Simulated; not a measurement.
CH$_{5}$BFN: molecular dynamics (part 1 of 5)

CH$_{5}$BFN, computed with RKS BHLYP-D4/def2-SVP.

It belongs to a series of runs on one base structure; here: dynamics from the start.

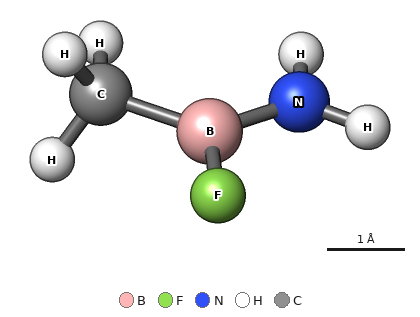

*The structure as given in the input (ball-and-stick view, seen at a tilt).*

Bond lengths as drawn: B–C 1.57 Å, B–F 1.34 Å, B–N 1.39 Å, C–H 1.09 to 1.10 Å and H–N 1.00 Å.

Input
```yaml
crystal:
  periodic: [false, false, false]
  atoms:
    - { symbol: B, position_ang: [0.039152, -0.141464, -0.105185] }
    - { symbol: F, position_ang: [0.040909, -0.495072, 1.187171] }
    - { symbol: "N", position_ang: [1.277126, -0.010729, -0.728647] }
    - { symbol: H, position_ang: [2.141828, -0.171314, -0.24242] }
    - { symbol: H, position_ang: [1.382625, 0.24825, -1.691364] }
    - { symbol: C, position_ang: [-1.339899, 0.100007, -0.811434] }
    - { symbol: H, position_ang: [-1.963736, -0.796586, -0.730324] }
    - { symbol: H, position_ang: [-1.883556, 0.902242, -0.30035] }
    - { symbol: H, position_ang: [-1.25465, 0.364666, -1.868147] }
basis:
  gaussian: { orbitals: def2-SVP }
hamiltonian:
  xc: { name: BHLYP }
  dispersion: d4
md:
  timestep: 0.5
  n_steps: 150
  ensemble: nve
  temperature: 100.0
  initial_velocities: maxwell_boltzmann
  seed: 643642
```

Machine: 2 threads of Intel Xeon (Sapphire Rapids), 32 GiB of memory available, shared host.

Launched with:
```bash
dft run input.yaml --threads 2 --pin off --max-ram 3072MiB --backend cpu --events-out ev --progress --plain --runs-dir out
```

The program's output
```
Engine: dft, x86_64-unknown-linux-gnu
Functional definition: BHLYP
  parameter a = 0.5
  exchange = (1 - a)*b88_x + a*exact_x
  correlation = lyp_c
902 factors; integrals over basis functions are off by at most 4.1e-4 eV
mean field evaluation 1: about -5992.0639 eV, gradient 5.2e1 eV
mean field evaluation 2: about -5993.5818 eV, gradient 4.5e1 eV
mean field evaluation 4: about -5997.6550 eV, gradient 1.4e0 eV
mean field evaluation 8: about -5997.6587 eV, gradient 1.8e-2 eV
mean field -5997.65872991 eV, -220.4098929649 hartree, gradient 2.6e-5 eV, S^2 0.000000; 0 other end points of the search recorded, 0 dependent functions left out
the calculation of the forces begins
reference -5997.65887045 eV, -220.4098981299 hartree; 16, 16 occupied and 65, 65 virtual orbitals, 902 factors
md step     0: t =     0.00 fs  T =   100.0 K  F+E_penalty+E_count = -5997.78626478 eV  E_kin = 0.090482 eV  conserved = -5997.69578278 eV  (24 SCF iters)
these checks for a lower state are left out or cut short: starts, cluster_reference, orbital_swaps, neighbouring_geometries, increment
902 factors; integrals over basis functions are off by at most 4.1e-4 eV
mean field evaluation 16: about -5997.6575 eV, gradient 6.4e-4 eV
mean field -5997.65666049 eV, -220.4098169153 hartree, gradient 2.8e-5 eV, S^2 0.000000; 0 other end points of the search recorded, 0 dependent functions left out
the calculation of the forces begins
reference -5997.65680079 eV, -220.4098220714 hartree; 16, 16 occupied and 65, 65 virtual orbitals, 902 factors
md step     1: t =     0.50 fs  T =    97.8 K  F+E_penalty+E_count = -5997.78427835 eV  E_kin = 0.088526 eV  conserved = -5997.69575195 eV  (25 SCF iters)
[... from here on the SCF iterations and repeated set-up lines of each step are left out, up to the last step ...]
md step     2: t =     1.00 fs  T =    91.6 K  F+E_penalty+E_count = -5997.77853786 eV  E_kin = 0.082881 eV  conserved = -5997.69565699 eV  (25 SCF iters)
md step     3: t =     1.50 fs  T =    82.9 K  F+E_penalty+E_count = -5997.77053270 eV  E_kin = 0.074998 eV  conserved = -5997.69553512 eV  (22 SCF iters)
md step     4: t =     2.00 fs  T =    73.7 K  F+E_penalty+E_count = -5997.76216437 eV  E_kin = 0.066729 eV  conserved = -5997.69543570 eV  (23 SCF iters)
md step     5: t =     2.50 fs  T =    65.9 K  F+E_penalty+E_count = -5997.75498568 eV  E_kin = 0.059590 eV  conserved = -5997.69539591 eV  (22 SCF iters)
md step     6: t =     3.00 fs  T =    59.9 K  F+E_penalty+E_count = -5997.74962944 eV  E_kin = 0.054208 eV  conserved = -5997.69542190 eV  (23 SCF iters)
md step     7: t =     3.50 fs  T =    55.5 K  F+E_penalty+E_count = -5997.74571086 eV  E_kin = 0.050223 eV  conserved = -5997.69548757 eV  (23 SCF iters)
md step     8: t =     4.00 fs  T =    51.6 K  F+E_penalty+E_count = -5997.74222557 eV  E_kin = 0.046675 eV  conserved = -5997.69555048 eV  (23 SCF iters)
md step     9: t =     4.50 fs  T =    47.1 K  F+E_penalty+E_count = -5997.73820042 eV  E_kin = 0.042626 eV  conserved = -5997.69557488 eV  (23 SCF iters)
md step    10: t =     5.00 fs  T =    41.7 K  F+E_penalty+E_count = -5997.73325099 eV  E_kin = 0.037704 eV  conserved = -5997.69554720 eV  (23 SCF iters)
md step    11: t =     5.50 fs  T =    35.7 K  F+E_penalty+E_count = -5997.72779945 eV  E_kin = 0.032320 eV  conserved = -5997.69547896 eV  (24 SCF iters)
md step    12: t =     6.00 fs  T =    30.4 K  F+E_penalty+E_count = -5997.72290313 eV  E_kin = 0.027505 eV  conserved = -5997.69539855 eV  (22 SCF iters)
md step    13: t =     6.50 fs  T =    27.1 K  F+E_penalty+E_count = -5997.71981466 eV  E_kin = 0.024477 eV  conserved = -5997.69533813 eV  (22 SCF iters)
md step    14: t =     7.00 fs  T =    26.7 K  F+E_penalty+E_count = -5997.71947644 eV  E_kin = 0.024155 eV  conserved = -5997.69532181 eV  (21 SCF iters)
md step    15: t =     7.50 fs  T =    29.6 K  F+E_penalty+E_count = -5997.72214142 eV  E_kin = 0.026784 eV  conserved = -5997.69535716 eV  (22 SCF iters)
md step    16: t =     8.00 fs  T =    35.2 K  F+E_penalty+E_count = -5997.72725339 eV  E_kin = 0.031820 eV  conserved = -5997.69543309 eV  (22 SCF iters)
md step    17: t =     8.50 fs  T =    42.1 K  F+E_penalty+E_count = -5997.73362460 eV  E_kin = 0.038101 eV  conserved = -5997.69552327 eV  (22 SCF iters)
md step    18: t =     9.00 fs  T =    48.9 K  F+E_penalty+E_count = -5997.73984736 eV  E_kin = 0.044251 eV  conserved = -5997.69559659 eV  (23 SCF iters)
md step    19: t =     9.50 fs  T =    54.3 K  F+E_penalty+E_count = -5997.74477711 eV  E_kin = 0.049147 eV  conserved = -5997.69563050 eV  (22 SCF iters)
md step    20: t =    10.00 fs  T =    57.8 K  F+E_penalty+E_count = -5997.74787976 eV  E_kin = 0.052258 eV  conserved = -5997.69562146 eV  (23 SCF iters)
md step    21: t =    10.50 fs  T =    59.3 K  F+E_penalty+E_count = -5997.74928357 eV  E_kin = 0.053697 eV  conserved = -5997.69558625 eV  (24 SCF iters)
md step    22: t =    11.00 fs  T =    59.6 K  F+E_penalty+E_count = -5997.74952147 eV  E_kin = 0.053970 eV  conserved = -5997.69555152 eV  (22 SCF iters)
md step    23: t =    11.50 fs  T =    59.2 K  F+E_penalty+E_count = -5997.74912472 eV  E_kin = 0.053587 eV  conserved = -5997.69553739 eV  (23 SCF iters)
md step    24: t =    12.00 fs  T =    58.3 K  F+E_penalty+E_count = -5997.74831323 eV  E_kin = 0.052767 eV  conserved = -5997.69554662 eV  (22 SCF iters)
md step    25: t =    12.50 fs  T =    56.8 K  F+E_penalty+E_count = -5997.74694969 eV  E_kin = 0.051384 eV  conserved = -5997.69556572 eV  (21 SCF iters)
md step    26: t =    13.00 fs  T =    54.3 K  F+E_penalty+E_count = -5997.74474166 eV  E_kin = 0.049166 eV  conserved = -5997.69557608 eV  (22 SCF iters)
md step    27: t =    13.50 fs  T =    50.8 K  F+E_penalty+E_count = -5997.74152653 eV  E_kin = 0.045961 eV  conserved = -5997.69556592 eV  (22 SCF iters)
md step    28: t =    14.00 fs  T =    46.3 K  F+E_penalty+E_count = -5997.73745831 eV  E_kin = 0.041923 eV  conserved = -5997.69553524 eV  (22 SCF iters)
md step    29: t =    14.50 fs  T =    41.5 K  F+E_penalty+E_count = -5997.73301178 eV  E_kin = 0.037518 eV  conserved = -5997.69549395 eV  (21 SCF iters)
md step    30: t =    15.00 fs  T =    36.9 K  F+E_penalty+E_count = -5997.72883160 eV  E_kin = 0.033376 eV  conserved = -5997.69545567 eV  (21 SCF iters)
md step    31: t =    15.50 fs  T =    33.3 K  F+E_penalty+E_count = -5997.72551875 eV  E_kin = 0.030087 eV  conserved = -5997.69543181 eV  (21 SCF iters)
md step    32: t =    16.00 fs  T =    31.0 K  F+E_penalty+E_count = -5997.72344914 eV  E_kin = 0.028022 eV  conserved = -5997.69542757 eV  (21 SCF iters)
md step    33: t =    16.50 fs  T =    30.1 K  F+E_penalty+E_count = -5997.72269130 eV  E_kin = 0.027251 eV  conserved = -5997.69544019 eV  (23 SCF iters)
md step    34: t =    17.00 fs  T =    30.5 K  F+E_penalty+E_count = -5997.72305141 eV  E_kin = 0.027592 eV  conserved = -5997.69545977 eV  (22 SCF iters)
md step    35: t =    17.50 fs  T =    31.8 K  F+E_penalty+E_count = -5997.72423039 eV  E_kin = 0.028757 eV  conserved = -5997.69547310 eV  (22 SCF iters)
md step    36: t =    18.00 fs  T =    33.8 K  F+E_penalty+E_count = -5997.72602950 eV  E_kin = 0.030559 eV  conserved = -5997.69547033 eV  (22 SCF iters)
md step    37: t =    18.50 fs  T =    36.5 K  F+E_penalty+E_count = -5997.72849989 eV  E_kin = 0.033048 eV  conserved = -5997.69545185 eV  (22 SCF iters)
md step    38: t =    19.00 fs  T =    40.3 K  F+E_penalty+E_count = -5997.73192940 eV  E_kin = 0.036498 eV  conserved = -5997.69543129 eV  (22 SCF iters)
md step    39: t =    19.50 fs  T =    45.5 K  F+E_penalty+E_count = -5997.73662618 eV  E_kin = 0.041195 eV  conserved = -5997.69543093 eV  (22 SCF iters)
md step    40: t =    20.00 fs  T =    52.1 K  F+E_penalty+E_count = -5997.74258131 eV  E_kin = 0.047114 eV  conserved = -5997.69546769 eV  (22 SCF iters)
md step    41: t =    20.50 fs  T =    59.3 K  F+E_penalty+E_count = -5997.74921433 eV  E_kin = 0.053674 eV  conserved = -5997.69554016 eV  (21 SCF iters)
md step    42: t =    21.00 fs  T =    66.1 K  F+E_penalty+E_count = -5997.75540099 eV  E_kin = 0.059776 eV  conserved = -5997.69562474 eV  (23 SCF iters)
md step    43: t =    21.50 fs  T =    70.9 K  F+E_penalty+E_count = -5997.75983645 eV  E_kin = 0.064150 eV  conserved = -5997.69568655 eV  (24 SCF iters)
md step    44: t =    22.00 fs  T =    72.8 K  F+E_penalty+E_count = -5997.76156932 eV  E_kin = 0.065871 eV  conserved = -5997.69569830 eV  (25 SCF iters)
md step    45: t =    22.50 fs  T =    71.6 K  F+E_penalty+E_count = -5997.76041985 eV  E_kin = 0.064764 eV  conserved = -5997.69565547 eV  (25 SCF iters)
md step    46: t =    23.00 fs  T =    67.9 K  F+E_penalty+E_count = -5997.75705363 eV  E_kin = 0.061476 eV  conserved = -5997.69557764 eV  (22 SCF iters)
md step    47: t =    23.50 fs  T =    63.2 K  F+E_penalty+E_count = -5997.75267879 eV  E_kin = 0.057180 eV  conserved = -5997.69549885 eV  (22 SCF iters)
md step    48: t =    24.00 fs  T =    58.7 K  F+E_penalty+E_count = -5997.74852215 eV  E_kin = 0.053071 eV  conserved = -5997.69545095 eV  (21 SCF iters)
md step    49: t =    24.50 fs  T =    55.1 K  F+E_penalty+E_count = -5997.74533325 eV  E_kin = 0.049883 eV  conserved = -5997.69545042 eV  (22 SCF iters)
md step    50: t =    25.00 fs  T =    52.6 K  F+E_penalty+E_count = -5997.74312326 eV  E_kin = 0.047630 eV  conserved = -5997.69549300 eV  (23 SCF iters)
md step    51: t =    25.50 fs  T =    50.5 K  F+E_penalty+E_count = -5997.74122946 eV  E_kin = 0.045673 eV  conserved = -5997.69555609 eV  (23 SCF iters)
md step    52: t =    26.00 fs  T =    47.6 K  F+E_penalty+E_count = -5997.73866865 eV  E_kin = 0.043061 eV  conserved = -5997.69560761 eV  (24 SCF iters)
md step    53: t =    26.50 fs  T =    43.1 K  F+E_penalty+E_count = -5997.73464201 eV  E_kin = 0.039024 eV  conserved = -5997.69561778 eV  (23 SCF iters)
md step    54: t =    27.00 fs  T =    36.9 K  F+E_penalty+E_count = -5997.72900158 eV  E_kin = 0.033430 eV  conserved = -5997.69557153 eV  (22 SCF iters)
md step    55: t =    27.50 fs  T =    29.8 K  F+E_penalty+E_count = -5997.72248139 eV  E_kin = 0.027004 eV  conserved = -5997.69547737 eV  (23 SCF iters)
md step    56: t =    28.00 fs  T =    23.4 K  F+E_penalty+E_count = -5997.71655691 eV  E_kin = 0.021189 eV  conserved = -5997.69536790 eV  (22 SCF iters)
md step    57: t =    28.50 fs  T =    19.5 K  F+E_penalty+E_count = -5997.71293284 eV  E_kin = 0.017645 eV  conserved = -5997.69528812 eV  (23 SCF iters)
md step    58: t =    29.00 fs  T =    19.4 K  F+E_penalty+E_count = -5997.71284453 eV  E_kin = 0.017570 eV  conserved = -5997.69527493 eV  (22 SCF iters)
md step    59: t =    29.50 fs  T =    23.4 K  F+E_penalty+E_count = -5997.71649220 eV  E_kin = 0.021155 eV  conserved = -5997.69533736 eV  (22 SCF iters)
md step    60: t =    30.00 fs  T =    30.3 K  F+E_penalty+E_count = -5997.72290332 eV  E_kin = 0.027453 eV  conserved = -5997.69545079 eV  (21 SCF iters)
md step    61: t =    30.50 fs  T =    38.4 K  F+E_penalty+E_count = -5997.73031064 eV  E_kin = 0.034741 eV  conserved = -5997.69556944 eV  (23 SCF iters)
md step    62: t =    31.00 fs  T =    45.5 K  F+E_penalty+E_count = -5997.73686177 eV  E_kin = 0.041214 eV  conserved = -5997.69564811 eV  (25 SCF iters)
md step    63: t =    31.50 fs  T =    50.5 K  F+E_penalty+E_count = -5997.74132014 eV  E_kin = 0.045658 eV  conserved = -5997.69566242 eV  (25 SCF iters)
md step    64: t =    32.00 fs  T =    52.9 K  F+E_penalty+E_count = -5997.74344989 eV  E_kin = 0.047834 eV  conserved = -5997.69561630 eV  (24 SCF iters)
md step    65: t =    32.50 fs  T =    53.5 K  F+E_penalty+E_count = -5997.74395942 eV  E_kin = 0.048422 eV  conserved = -5997.69553725 eV  (22 SCF iters)
md step    66: t =    33.00 fs  T =    53.7 K  F+E_penalty+E_count = -5997.74407531 eV  E_kin = 0.048612 eV  conserved = -5997.69546318 eV  (23 SCF iters)
md step    67: t =    33.50 fs  T =    54.7 K  F+E_penalty+E_count = -5997.74494952 eV  E_kin = 0.049522 eV  conserved = -5997.69542727 eV  (23 SCF iters)
md step    68: t =    34.00 fs  T =    57.1 K  F+E_penalty+E_count = -5997.74713934 eV  E_kin = 0.051694 eV  conserved = -5997.69544556 eV  (21 SCF iters)
md step    69: t =    34.50 fs  T =    60.6 K  F+E_penalty+E_count = -5997.75035699 eV  E_kin = 0.054846 eV  conserved = -5997.69551095 eV  (22 SCF iters)
md step    70: t =    35.00 fs  T =    64.1 K  F+E_penalty+E_count = -5997.75358370 eV  E_kin = 0.057988 eV  conserved = -5997.69559520 eV  (23 SCF iters)
md step    71: t =    35.50 fs  T =    66.1 K  F+E_penalty+E_count = -5997.75550953 eV  E_kin = 0.059849 eV  conserved = -5997.69566051 eV  (25 SCF iters)
md step    72: t =    36.00 fs  T =    65.7 K  F+E_penalty+E_count = -5997.75512256 eV  E_kin = 0.059447 eV  conserved = -5997.69567549 eV  (25 SCF iters)
md step    73: t =    36.50 fs  T =    62.5 K  F+E_penalty+E_count = -5997.75219501 eV  E_kin = 0.056565 eV  conserved = -5997.69563004 eV  (26 SCF iters)
md step    74: t =    37.00 fs  T =    57.4 K  F+E_penalty+E_count = -5997.74743592 eV  E_kin = 0.051894 eV  conserved = -5997.69554144 eV  (25 SCF iters)
md step    75: t =    37.50 fs  T =    51.7 K  F+E_penalty+E_count = -5997.74222217 eV  E_kin = 0.046776 eV  conserved = -5997.69544659 eV  (22 SCF iters)
md step    76: t =    38.00 fs  T =    47.1 K  F+E_penalty+E_count = -5997.73803000 eV  E_kin = 0.042647 eV  conserved = -5997.69538341 eV  (22 SCF iters)
md step    77: t =    38.50 fs  T =    44.7 K  F+E_penalty+E_count = -5997.73585137 eV  E_kin = 0.040480 eV  conserved = -5997.69537171 eV  (23 SCF iters)
md step    78: t =    39.00 fs  T =    44.7 K  F+E_penalty+E_count = -5997.73588404 eV  E_kin = 0.040478 eV  conserved = -5997.69540577 eV  (22 SCF iters)
md step    79: t =    39.50 fs  T =    46.6 K  F+E_penalty+E_count = -5997.73761284 eV  E_kin = 0.042152 eV  conserved = -5997.69546128 eV  (22 SCF iters)
md step    80: t =    40.00 fs  T =    49.4 K  F+E_penalty+E_count = -5997.74017789 eV  E_kin = 0.044667 eV  conserved = -5997.69551097 eV  (22 SCF iters)
md step    81: t =    40.50 fs  T =    52.2 K  F+E_penalty+E_count = -5997.74279640 eV  E_kin = 0.047258 eV  conserved = -5997.69553798 eV  (24 SCF iters)
md step    82: t =    41.00 fs  T =    54.7 K  F+E_penalty+E_count = -5997.74503368 eV  E_kin = 0.049494 eV  conserved = -5997.69553985 eV  (23 SCF iters)
md step    83: t =    41.50 fs  T =    56.7 K  F+E_penalty+E_count = -5997.74684880 eV  E_kin = 0.051323 eV  conserved = -5997.69552562 eV  (23 SCF iters)
md step    84: t =    42.00 fs  T =    58.5 K  F+E_penalty+E_count = -5997.74845841 eV  E_kin = 0.052949 eV  conserved = -5997.69550912 eV  (22 SCF iters)
md step    85: t =    42.50 fs  T =    60.4 K  F+E_penalty+E_count = -5997.75012123 eV  E_kin = 0.054619 eV  conserved = -5997.69550217 eV  (25 SCF iters)
md step    86: t =    43.00 fs  T =    62.4 K  F+E_penalty+E_count = -5997.75194557 eV  E_kin = 0.056434 eV  conserved = -5997.69551139 eV  (21 SCF iters)
md step    87: t =    43.50 fs  T =    64.4 K  F+E_penalty+E_count = -5997.75378703 eV  E_kin = 0.058252 eV  conserved = -5997.69553535 eV  (23 SCF iters)
md step    88: t =    44.00 fs  T =    66.0 K  F+E_penalty+E_count = -5997.75527296 eV  E_kin = 0.059708 eV  conserved = -5997.69556500 eV  (22 SCF iters)
md step    89: t =    44.50 fs  T =    66.7 K  F+E_penalty+E_count = -5997.75594710 eV  E_kin = 0.060360 eV  conserved = -5997.69558674 eV  (23 SCF iters)
md step    90: t =    45.00 fs  T =    66.2 K  F+E_penalty+E_count = -5997.75548037 eV  E_kin = 0.059891 eV  conserved = -5997.69558921 eV  (23 SCF iters)
md step    91: t =    45.50 fs  T =    64.4 K  F+E_penalty+E_count = -5997.75384469 eV  E_kin = 0.058275 eV  conserved = -5997.69557012 eV  (23 SCF iters)
md step    92: t =    46.00 fs  T =    61.7 K  F+E_penalty+E_count = -5997.75134042 eV  E_kin = 0.055801 eV  conserved = -5997.69553986 eV  (23 SCF iters)
md step    93: t =    46.50 fs  T =    58.5 K  F+E_penalty+E_count = -5997.74843192 eV  E_kin = 0.052915 eV  conserved = -5997.69551660 eV  (22 SCF iters)
md step    94: t =    47.00 fs  T =    55.2 K  F+E_penalty+E_count = -5997.74547276 eV  E_kin = 0.049959 eV  conserved = -5997.69551378 eV  (21 SCF iters)
md step    95: t =    47.50 fs  T =    51.9 K  F+E_penalty+E_count = -5997.74250452 eV  E_kin = 0.046975 eV  conserved = -5997.69552975 eV  (22 SCF iters)
md step    96: t =    48.00 fs  T =    48.3 K  F+E_penalty+E_count = -5997.73928492 eV  E_kin = 0.043737 eV  conserved = -5997.69554743 eV  (21 SCF iters)
md step    97: t =    48.50 fs  T =    44.2 K  F+E_penalty+E_count = -5997.73554771 eV  E_kin = 0.040002 eV  conserved = -5997.69554569 eV  (21 SCF iters)
md step    98: t =    49.00 fs  T =    39.6 K  F+E_penalty+E_count = -5997.73132451 eV  E_kin = 0.035811 eV  conserved = -5997.69551365 eV  (21 SCF iters)
md step    99: t =    49.50 fs  T =    35.0 K  F+E_penalty+E_count = -5997.72711117 eV  E_kin = 0.031653 eV  conserved = -5997.69545835 eV  (23 SCF iters)
md step   100: t =    50.00 fs  T =    31.3 K  F+E_penalty+E_count = -5997.72376164 eV  E_kin = 0.028360 eV  conserved = -5997.69540120 eV  (22 SCF iters)
md step   101: t =    50.50 fs  T =    29.6 K  F+E_penalty+E_count = -5997.72215976 eV  E_kin = 0.026793 eV  conserved = -5997.69536700 eV  (22 SCF iters)
md step   102: t =    51.00 fs  T =    30.4 K  F+E_penalty+E_count = -5997.72283483 eV  E_kin = 0.027462 eV  conserved = -5997.69537234 eV  (22 SCF iters)
md step   103: t =    51.50 fs  T =    33.5 K  F+E_penalty+E_count = -5997.72570104 eV  E_kin = 0.030282 eV  conserved = -5997.69541863 eV  (23 SCF iters)
```

Timing: the BHLYP-D4/def2-SVP dynamics run behind this (9 atoms in its input) took 2.5 min of wall time on 2 threads of Intel Xeon Platinum 8488C (Sapphire Rapids). The machine was shared, so the time is rough. The program was a development build.
